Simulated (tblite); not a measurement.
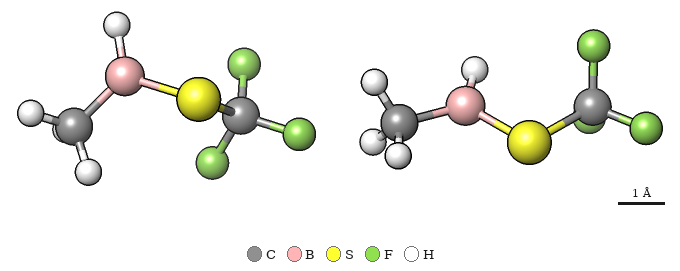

Two geometries of C2H4BF3S, drawn at one scale. One is the start of a relaxation, the other its converged end. A ball-and-stick model, seen face on.

Theory: GFN2-xTB geometry optimisation, gas phase (tblite). 

Q: Which one is relaxed?

A: The right one is the relaxed one. Over 91 geometry steps the energy falls by 18.6 kcal/mol. The atom that moves furthest after the best rigid fit is an H atom (1.45 Å). Largest moves by element: H 1.45 Å, F 1.42 Å, S 1.14 Å, B 0.81 Å, C 0.44 Å. Near-neighbour distances that change, for instance: B–S 1.899 → 1.780 Å, C–F 1.394 → 1.335 Å, C–F 1.379 → 1.328 Å, B–C 1.591 → 1.565 Å. Bond angles that change, for instance: B–S–C 95.9° → 100.7°, H–C–H 109.2° → 105.4°, B–C–H 111.0° → 114.2°. Groups turn about B–S by about 90°.

Timing: the GFN2-xTB geometry optimisation behind this (11 atoms in its input) took 0.35 s of wall time on one thread of Arm Neoverse V2, with a peak memory of 0.18 GiB. The host was shared, so the time is rough.
